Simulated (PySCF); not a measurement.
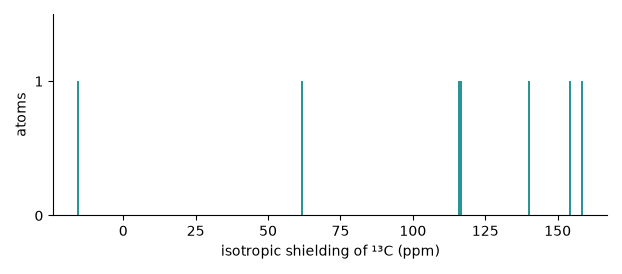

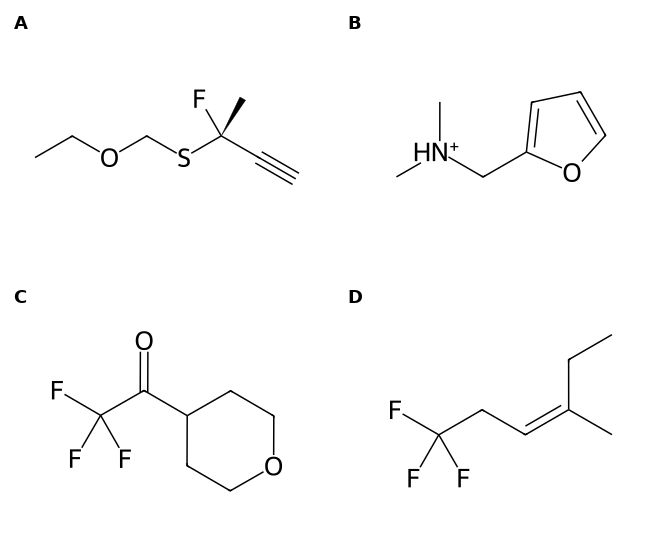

The sticks are computed shieldings of one of the molecules, for one fixed geometry (GFN2-xTB) with near-equal lines merged to their mean. Low shielding means a high chemical shift. Method: GIAO PBE0/pcSseg-1 NMR shielding, non-relativistic, gas phase (PySCF 2.14.0).

Question: Which molecule gives this pattern?

Answer: C, `O=C(C1CCOCC1)C(F)(F)F`. Its 7 C atoms give lines at −15.5, 61.7, 115.8, 116.7, 140.0, 154.3, 158.4 ppm.

Timing: 4 timed runs behind this (PBE0/pcSseg-1 NMR shielding; inputs of 21 atoms) took 42 to 66 s of wall time each, on one thread (processor not recorded).
